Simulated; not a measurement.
# Molecular dynamics of C4H13NO2Si (part 1 of 4)

- system: C4H13NO2Si
- method: RKS B3LYP-D4/6-31G

It belongs to a series of runs on one base structure; here: dynamics from the start.

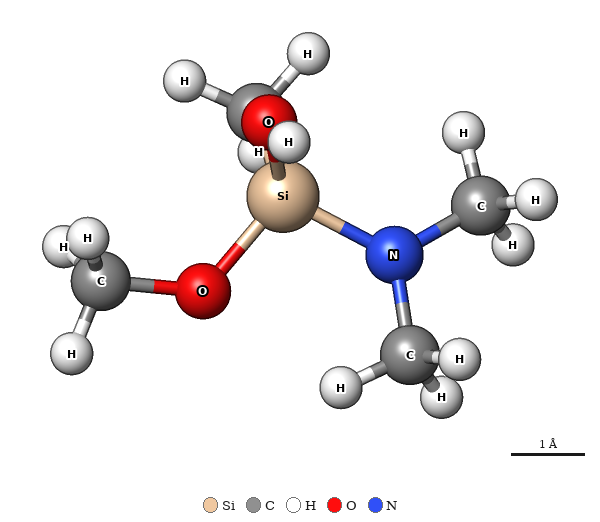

*The starting structure (ball-and-stick view, seen at a tilt).*

### Input
```yaml
crystal:
  periodic: [false, false, false]
  atoms:
    - { symbol: Si, position_ang: [-0.289402, 0.001613, 0.193468] }
    - { symbol: C, position_ang: [0.328088, 0.261485, 1.952513] }
    - { symbol: H, position_ang: [-0.46769, 0.673515, 2.579152] }
    - { symbol: H, position_ang: [0.659539, -0.689871, 2.379109] }
    - { symbol: H, position_ang: [1.182226, 0.944351, 1.970246] }
    - { symbol: O, position_ang: [1.069025, -0.723978, -0.597171] }
    - { symbol: H, position_ang: [1.111357, -0.838579, -1.560754] }
    - { symbol: "N", position_ang: [-0.910405, 1.459069, -0.552412] }
    - { symbol: C, position_ang: [-2.069984, 1.470108, -1.446354] }
    - { symbol: H, position_ang: [-2.532781, 0.481934, -1.456579] }
    - { symbol: H, position_ang: [-2.8176, 2.197678, -1.095688] }
    - { symbol: H, position_ang: [-1.786858, 1.748482, -2.474312] }
    - { symbol: C, position_ang: [-0.262221, 2.757639, -0.376409] }
    - { symbol: H, position_ang: [0.145726, 3.141373, -1.324762] }
    - { symbol: H, position_ang: [-0.976385, 3.502531, 0.006501] }
    - { symbol: H, position_ang: [0.563573, 2.686422, 0.337884] }
    - { symbol: O, position_ang: [-1.626483, -1.082769, 0.07593] }
    - { symbol: C, position_ang: [-1.588179, -2.482486, 0.440243] }
    - { symbol: H, position_ang: [-1.450777, -2.605311, 1.52274] }
    - { symbol: H, position_ang: [-2.547366, -2.917911, 0.153285] }
    - { symbol: H, position_ang: [-0.7795, -3.009794, -0.08053] }
basis:
  gaussian: { orbitals: "6-31G" }
hamiltonian:
  xc: b3lyp
  dispersion: d4
md:
  timestep: 1.0
  n_steps: 238
  ensemble: nvt_nose_hoover
  temperature: 200.0
  initial_velocities: maxwell_boltzmann
  seed: 736993
  temperature_schedule:
    - { n_steps: 59, end_temperature: 200.0 }
    - { n_steps: 178, end_temperature: 50.0 }
```

Run on 2 threads of Intel Xeon @ 2.50GHz (Skylake/Cascade Lake), 189 GiB of memory available, shared host.

Launched with:
```bash
dft run input.yaml --threads 2 --pin off --max-ram 3072MiB --backend cpu --events-out ev --progress --plain --runs-dir out
```

### Output
```
Engine: dft, x86_64-unknown-linux-gnu
Functional definition: B3LYP
  parameter a0 = 0.2
  parameter ax = 0.72
  parameter ac = 0.81
  exchange = (1 - a0 - ax)*slater_x + ax*b88_x + a0*exact_x
  correlation = (1 - ac)*vwn_rpa_c + ac*lyp_c
1475 factors; integrals over basis functions are off by at most 1.7e-4 eV
mean field evaluation 1: about -17804.2589 eV, gradient 8.8e1 eV
mean field evaluation 2: about -17790.0034 eV, gradient 1.2e2 eV
mean field evaluation 4: about -17820.5399 eV, gradient 3.6e0 eV
mean field evaluation 8: about -17820.6267 eV, gradient 7.2e-2 eV
mean field evaluation 16: about -17820.6268 eV, gradient 1.2e-5 eV
mean field -17820.62676296 eV, -654.8959542842 hartree, gradient 1.2e-5 eV, S^2 0.000000; 0 other end points of the search recorded, 0 dependent functions left out
the calculation of the forces begins
reference -17820.62703491 eV, -654.8959642779 hartree; 37, 37 occupied and 65, 65 virtual orbitals, 1475 factors
md step     0: t =     0.00 fs  T =   200.0 K (target 200.0 K)  F+E_penalty+E_count = -17821.43201232 eV  E_kin = 0.491188 eV  conserved = -17820.94082433 eV  (27 SCF iters)
these checks for a lower state are left out or cut short: starts, cluster_reference, orbital_swaps, neighbouring_geometries, increment
1475 factors; integrals over basis functions are off by at most 1.8e-4 eV
mean field -17820.56698579 eV, -654.8937575138 hartree, gradient 2.2e-5 eV, S^2 0.000000; 0 other end points of the search recorded, 0 dependent functions left out
the calculation of the forces begins
reference -17820.56725728 eV, -654.8937674908 hartree; 37, 37 occupied and 65, 65 virtual orbitals, 1475 factors
md step     1: t =     1.00 fs  T =   177.2 K (target 200.0 K)  F+E_penalty+E_count = -17821.37167985 eV  E_kin = 0.435285 eV  conserved = -17820.93639585 eV  (31 SCF iters, 3 dispersion substeps)
[... from here on the SCF iterations and repeated set-up lines of each step are left out, up to the last step ...]
md step     2: t =     2.00 fs  T =   132.1 K (target 200.0 K)  F+E_penalty+E_count = -17821.25345709 eV  E_kin = 0.324358 eV  conserved = -17820.92911095 eV  (31 SCF iters, 3 dispersion substeps)
md step     3: t =     3.00 fs  T =   104.4 K (target 200.0 K)  F+E_penalty+E_count = -17821.18380913 eV  E_kin = 0.256311 eV  conserved = -17820.92753575 eV  (31 SCF iters, 3 dispersion substeps)
md step     4: t =     4.00 fs  T =   104.4 K (target 200.0 K)  F+E_penalty+E_count = -17821.18822164 eV  E_kin = 0.256431 eV  conserved = -17820.93187687 eV  (31 SCF iters, 3 dispersion substeps)
md step     5: t =     5.00 fs  T =   109.8 K (target 200.0 K)  F+E_penalty+E_count = -17821.20498022 eV  E_kin = 0.269652 eV  conserved = -17820.93548860 eV  (31 SCF iters, 3 dispersion substeps)
md step     6: t =     6.00 fs  T =   100.3 K (target 200.0 K)  F+E_penalty+E_count = -17821.18038068 eV  E_kin = 0.246358 eV  conserved = -17820.93427929 eV  (31 SCF iters, 3 dispersion substeps)
md step     7: t =     7.00 fs  T =    83.4 K (target 200.0 K)  F+E_penalty+E_count = -17821.13379034 eV  E_kin = 0.204827 eV  conserved = -17820.92932614 eV  (30 SCF iters, 3 dispersion substeps)
md step     8: t =     8.00 fs  T =    86.5 K (target 200.0 K)  F+E_penalty+E_count = -17821.13886519 eV  E_kin = 0.212431 eV  conserved = -17820.92691998 eV  (32 SCF iters, 3 dispersion substeps)
md step     9: t =     9.00 fs  T =   120.8 K (target 200.0 K)  F+E_penalty+E_count = -17821.22803318 eV  E_kin = 0.296792 eV  conserved = -17820.93190610 eV  (32 SCF iters, 3 dispersion substeps)
md step    10: t =    10.00 fs  T =   159.3 K (target 200.0 K)  F+E_penalty+E_count = -17821.32847141 eV  E_kin = 0.391193 eV  conserved = -17820.93821194 eV  (31 SCF iters, 3 dispersion substeps)
md step    11: t =    11.00 fs  T =   166.5 K (target 200.0 K)  F+E_penalty+E_count = -17821.34625273 eV  E_kin = 0.408905 eV  conserved = -17820.93861074 eV  (30 SCF iters, 3 dispersion substeps)
md step    12: t =    12.00 fs  T =   138.8 K (target 200.0 K)  F+E_penalty+E_count = -17821.27276464 eV  E_kin = 0.340770 eV  conserved = -17820.93357974 eV  (31 SCF iters, 3 dispersion substeps)
md step    13: t =    13.00 fs  T =   103.8 K (target 200.0 K)  F+E_penalty+E_count = -17821.18177528 eV  E_kin = 0.254929 eV  conserved = -17820.92870648 eV  (31 SCF iters, 3 dispersion substeps)
md step    14: t =    14.00 fs  T =    89.0 K (target 200.0 K)  F+E_penalty+E_count = -17821.14550431 eV  E_kin = 0.218641 eV  conserved = -17820.92896483 eV  (30 SCF iters, 3 dispersion substeps)
md step    15: t =    15.00 fs  T =    93.9 K (target 200.0 K)  F+E_penalty+E_count = -17821.16131743 eV  E_kin = 0.230612 eV  conserved = -17820.93306128 eV  (30 SCF iters, 3 dispersion substeps)
md step    16: t =    16.00 fs  T =    96.2 K (target 200.0 K)  F+E_penalty+E_count = -17821.16924235 eV  E_kin = 0.236219 eV  conserved = -17820.93566875 eV  (30 SCF iters, 3 dispersion substeps)
md step    17: t =    17.00 fs  T =    82.1 K (target 200.0 K)  F+E_penalty+E_count = -17821.13172275 eV  E_kin = 0.201517 eV  conserved = -17820.93314512 eV  (29 SCF iters, 3 dispersion substeps)
md step    18: t =    18.00 fs  T =    66.7 K (target 200.0 K)  F+E_penalty+E_count = -17821.08825315 eV  E_kin = 0.163776 eV  conserved = -17820.92768402 eV  (30 SCF iters, 3 dispersion substeps)
md step    19: t =    19.00 fs  T =    78.6 K (target 200.0 K)  F+E_penalty+E_count = -17821.11708789 eV  E_kin = 0.193078 eV  conserved = -17820.92750243 eV  (31 SCF iters, 3 dispersion substeps)
md step    20: t =    20.00 fs  T =   117.6 K (target 200.0 K)  F+E_penalty+E_count = -17821.21911903 eV  E_kin = 0.288864 eV  conserved = -17820.93416320 eV  (30 SCF iters, 3 dispersion substeps)
md step    21: t =    21.00 fs  T =   148.0 K (target 200.0 K)  F+E_penalty+E_count = -17821.29795869 eV  E_kin = 0.363513 eV  conserved = -17820.93894343 eV  (30 SCF iters, 3 dispersion substeps)
md step    22: t =    22.00 fs  T =   142.5 K (target 200.0 K)  F+E_penalty+E_count = -17821.28150362 eV  E_kin = 0.349924 eV  conserved = -17820.93674285 eV  (30 SCF iters, 3 dispersion substeps)
md step    23: t =    23.00 fs  T =   112.0 K (target 200.0 K)  F+E_penalty+E_count = -17821.20025123 eV  E_kin = 0.275036 eV  conserved = -17820.93098138 eV  (30 SCF iters, 3 dispersion substeps)
md step    24: t =    24.00 fs  T =    88.3 K (target 200.0 K)  F+E_penalty+E_count = -17821.13897750 eV  E_kin = 0.216879 eV  conserved = -17820.92836147 eV  (31 SCF iters, 3 dispersion substeps)
md step    25: t =    25.00 fs  T =    86.7 K (target 200.0 K)  F+E_penalty+E_count = -17821.13738313 eV  E_kin = 0.212978 eV  conserved = -17820.93112679 eV  (30 SCF iters, 3 dispersion substeps)
md step    26: t =    26.00 fs  T =    92.7 K (target 200.0 K)  F+E_penalty+E_count = -17821.15557895 eV  E_kin = 0.227627 eV  conserved = -17820.93516986 eV  (31 SCF iters, 3 dispersion substeps)
md step    27: t =    27.00 fs  T =    84.4 K (target 200.0 K)  F+E_penalty+E_count = -17821.13465944 eV  E_kin = 0.207297 eV  conserved = -17820.93509410 eV  (30 SCF iters, 3 dispersion substeps)
md step    28: t =    28.00 fs  T =    63.6 K (target 200.0 K)  F+E_penalty+E_count = -17821.07814087 eV  E_kin = 0.156303 eV  conserved = -17820.93002104 eV  (32 SCF iters, 3 dispersion substeps)
md step    29: t =    29.00 fs  T =    58.1 K (target 200.0 K)  F+E_penalty+E_count = -17821.06087684 eV  E_kin = 0.142802 eV  conserved = -17820.92665090 eV  (31 SCF iters, 3 dispersion substeps)
md step    30: t =    30.00 fs  T =    84.6 K (target 200.0 K)  F+E_penalty+E_count = -17821.12967291 eV  E_kin = 0.207891 eV  conserved = -17820.93084447 eV  (31 SCF iters, 3 dispersion substeps)
md step    31: t =    31.00 fs  T =   121.1 K (target 200.0 K)  F+E_penalty+E_count = -17821.22439840 eV  E_kin = 0.297447 eV  conserved = -17820.93674566 eV  (31 SCF iters, 3 dispersion substeps)
md step    32: t =    32.00 fs  T =   134.7 K (target 200.0 K)  F+E_penalty+E_count = -17821.25731242 eV  E_kin = 0.330772 eV  conserved = -17820.93727059 eV  (32 SCF iters, 3 dispersion substeps)
md step    33: t =    33.00 fs  T =   120.2 K (target 200.0 K)  F+E_penalty+E_count = -17821.21679714 eV  E_kin = 0.295112 eV  conserved = -17820.93337110 eV  (30 SCF iters, 3 dispersion substeps)
md step    34: t =    34.00 fs  T =    98.1 K (target 200.0 K)  F+E_penalty+E_count = -17821.15852537 eV  E_kin = 0.240881 eV  conserved = -17820.93017137 eV  (31 SCF iters, 3 dispersion substeps)
md step    35: t =    35.00 fs  T =    87.0 K (target 200.0 K)  F+E_penalty+E_count = -17821.13083103 eV  E_kin = 0.213782 eV  conserved = -17820.93031369 eV  (31 SCF iters, 3 dispersion substeps)
md step    36: t =    36.00 fs  T =    87.3 K (target 200.0 K)  F+E_penalty+E_count = -17821.13293569 eV  E_kin = 0.214453 eV  conserved = -17820.93246864 eV  (29 SCF iters, 3 dispersion substeps)
md step    37: t =    37.00 fs  T =    86.5 K (target 200.0 K)  F+E_penalty+E_count = -17821.13202045 eV  E_kin = 0.212441 eV  conserved = -17820.93430906 eV  (31 SCF iters, 3 dispersion substeps)
md step    38: t =    38.00 fs  T =    75.3 K (target 200.0 K)  F+E_penalty+E_count = -17821.10232298 eV  E_kin = 0.184894 eV  conserved = -17820.93287465 eV  (31 SCF iters, 3 dispersion substeps)
md step    39: t =    39.00 fs  T =    63.6 K (target 200.0 K)  F+E_penalty+E_count = -17821.06855399 eV  E_kin = 0.156264 eV  conserved = -17820.92837340 eV  (31 SCF iters, 3 dispersion substeps)
md step    40: t =    40.00 fs  T =    74.7 K (target 200.0 K)  F+E_penalty+E_count = -17821.09457702 eV  E_kin = 0.183409 eV  conserved = -17820.92790960 eV  (32 SCF iters, 3 dispersion substeps)
md step    41: t =    41.00 fs  T =   110.0 K (target 200.0 K)  F+E_penalty+E_count = -17821.18558443 eV  E_kin = 0.270054 eV  conserved = -17820.93318137 eV  (31 SCF iters, 3 dispersion substeps)
md step    42: t =    42.00 fs  T =   141.5 K (target 200.0 K)  F+E_penalty+E_count = -17821.26554040 eV  E_kin = 0.347575 eV  conserved = -17820.93688417 eV  (31 SCF iters, 3 dispersion substeps)
md step    43: t =    43.00 fs  T =   147.4 K (target 200.0 K)  F+E_penalty+E_count = -17821.27703320 eV  E_kin = 0.361985 eV  conserved = -17820.93544678 eV  (31 SCF iters, 3 dispersion substeps)
md step    44: t =    44.00 fs  T =   133.6 K (target 200.0 K)  F+E_penalty+E_count = -17821.23791719 eV  E_kin = 0.327994 eV  conserved = -17820.93178117 eV  (31 SCF iters, 3 dispersion substeps)
md step    45: t =    45.00 fs  T =   119.8 K (target 200.0 K)  F+E_penalty+E_count = -17821.20135689 eV  E_kin = 0.294251 eV  conserved = -17820.93030096 eV  (31 SCF iters, 3 dispersion substeps)
md step    46: t =    46.00 fs  T =   115.3 K (target 200.0 K)  F+E_penalty+E_count = -17821.19054027 eV  E_kin = 0.283193 eV  conserved = -17820.93180809 eV  (31 SCF iters, 3 dispersion substeps)
md step    47: t =    47.00 fs  T =   112.1 K (target 200.0 K)  F+E_penalty+E_count = -17821.18365024 eV  E_kin = 0.275373 eV  conserved = -17820.93398650 eV  (31 SCF iters, 3 dispersion substeps)
md step    48: t =    48.00 fs  T =    98.6 K (target 200.0 K)  F+E_penalty+E_count = -17821.14889635 eV  E_kin = 0.242041 eV  conserved = -17820.93374474 eV  (30 SCF iters, 3 dispersion substeps)
md step    49: t =    49.00 fs  T =    78.1 K (target 200.0 K)  F+E_penalty+E_count = -17821.09343098 eV  E_kin = 0.191739 eV  conserved = -17820.92959252 eV  (30 SCF iters, 3 dispersion substeps)
md step    50: t =    50.00 fs  T =    73.8 K (target 200.0 K)  F+E_penalty+E_count = -17821.07902739 eV  E_kin = 0.181145 eV  conserved = -17820.92667520 eV  (30 SCF iters, 3 dispersion substeps)
md step    51: t =    51.00 fs  T =    99.5 K (target 200.0 K)  F+E_penalty+E_count = -17821.14513248 eV  E_kin = 0.244417 eV  conserved = -17820.93055337 eV  (30 SCF iters, 3 dispersion substeps)
md step    52: t =    52.00 fs  T =   134.9 K (target 200.0 K)  F+E_penalty+E_count = -17821.23587035 eV  E_kin = 0.331345 eV  conserved = -17820.93580477 eV  (31 SCF iters, 3 dispersion substeps)
md step    53: t =    53.00 fs  T =   151.0 K (target 200.0 K)  F+E_penalty+E_count = -17821.27338343 eV  E_kin = 0.370739 eV  conserved = -17820.93570364 eV  (30 SCF iters, 3 dispersion substeps)
md step    54: t =    54.00 fs  T =   145.9 K (target 200.0 K)  F+E_penalty+E_count = -17821.25519172 eV  E_kin = 0.358212 eV  conserved = -17820.93190406 eV  (30 SCF iters, 3 dispersion substeps)
md step    55: t =    55.00 fs  T =   138.4 K (target 200.0 K)  F+E_penalty+E_count = -17821.23371603 eV  E_kin = 0.339965 eV  conserved = -17820.93047901 eV  (28 SCF iters, 3 dispersion substeps)
md step    56: t =    56.00 fs  T =   137.1 K (target 200.0 K)  F+E_penalty+E_count = -17821.23071200 eV  E_kin = 0.336769 eV  conserved = -17820.93243606 eV  (30 SCF iters, 3 dispersion substeps)
md step    57: t =    57.00 fs  T =   132.8 K (target 200.0 K)  F+E_penalty+E_count = -17821.21967621 eV  E_kin = 0.326044 eV  conserved = -17820.93387299 eV  (30 SCF iters, 3 dispersion substeps)
md step    58: t =    58.00 fs  T =   116.8 K (target 200.0 K)  F+E_penalty+E_count = -17821.17821745 eV  E_kin = 0.286777 eV  conserved = -17820.93331451 eV  (31 SCF iters, 3 dispersion substeps)
md step    59: t =    59.00 fs  T =    92.8 K (target 200.0 K)  F+E_penalty+E_count = -17821.11544790 eV  E_kin = 0.227899 eV  conserved = -17820.93081222 eV  (30 SCF iters, 3 dispersion substeps)
md step    60: t =    60.00 fs  T =    76.9 K (target 199.6 K)  F+E_penalty+E_count = -17821.07204697 eV  E_kin = 0.188868 eV  conserved = -17820.92758664 eV  (30 SCF iters, 3 dispersion substeps)
md step    61: t =    61.00 fs  T =    85.8 K (target 198.7 K)  F+E_penalty+E_count = -17821.09378754 eV  E_kin = 0.210791 eV  conserved = -17820.92852235 eV  (31 SCF iters, 3 dispersion substeps)
md step    62: t =    62.00 fs  T =   113.7 K (target 197.9 K)  F+E_penalty+E_count = -17821.16543384 eV  E_kin = 0.279173 eV  conserved = -17820.93318091 eV  (31 SCF iters, 3 dispersion substeps)
md step    63: t =    63.00 fs  T =   135.4 K (target 197.1 K)  F+E_penalty+E_count = -17821.21918525 eV  E_kin = 0.332614 eV  conserved = -17820.93525041 eV  (32 SCF iters, 3 dispersion substeps)
md step    64: t =    64.00 fs  T =   138.3 K (target 196.2 K)  F+E_penalty+E_count = -17821.22209932 eV  E_kin = 0.339671 eV  conserved = -17820.93305475 eV  (32 SCF iters, 3 dispersion substeps)
md step    65: t =    65.00 fs  T =   132.8 K (target 195.4 K)  F+E_penalty+E_count = -17821.20397165 eV  E_kin = 0.326208 eV  conserved = -17820.93032850 eV  (32 SCF iters, 3 dispersion substeps)
md step    66: t =    66.00 fs  T =   133.0 K (target 194.5 K)  F+E_penalty+E_count = -17821.20317719 eV  E_kin = 0.326543 eV  conserved = -17820.93111168 eV  (31 SCF iters, 3 dispersion substeps)
md step    67: t =    67.00 fs  T =   135.3 K (target 193.7 K)  F+E_penalty+E_count = -17821.20959918 eV  E_kin = 0.332355 eV  conserved = -17820.93366091 eV  (31 SCF iters, 3 dispersion substeps)
md step    68: t =    68.00 fs  T =   126.4 K (target 192.8 K)  F+E_penalty+E_count = -17821.18642833 eV  E_kin = 0.310483 eV  conserved = -17820.93426404 eV  (31 SCF iters, 3 dispersion substeps)
md step    69: t =    69.00 fs  T =   102.1 K (target 192.0 K)  F+E_penalty+E_count = -17821.12332613 eV  E_kin = 0.250867 eV  conserved = -17820.93244685 eV  (32 SCF iters, 3 dispersion substeps)
md step    70: t =    70.00 fs  T =    74.3 K (target 191.2 K)  F+E_penalty+E_count = -17821.04981875 eV  E_kin = 0.182431 eV  conserved = -17820.92867602 eV  (31 SCF iters, 3 dispersion substeps)
md step    71: t =    71.00 fs  T =    65.0 K (target 190.3 K)  F+E_penalty+E_count = -17821.02382213 eV  E_kin = 0.159717 eV  conserved = -17820.92643253 eV  (31 SCF iters, 3 dispersion substeps)
md step    72: t =    72.00 fs  T =    84.8 K (target 189.5 K)  F+E_penalty+E_count = -17821.07505276 eV  E_kin = 0.208267 eV  conserved = -17820.93024670 eV  (31 SCF iters, 3 dispersion substeps)
```

Cost: the B3LYP-D4/6-31G dynamics run behind this (21 atoms in its input) took 53 min of wall time on 2 threads of Intel Xeon at 2.5 GHz (Skylake/Cascade Lake). The machine was shared with other jobs. The program was a development build.
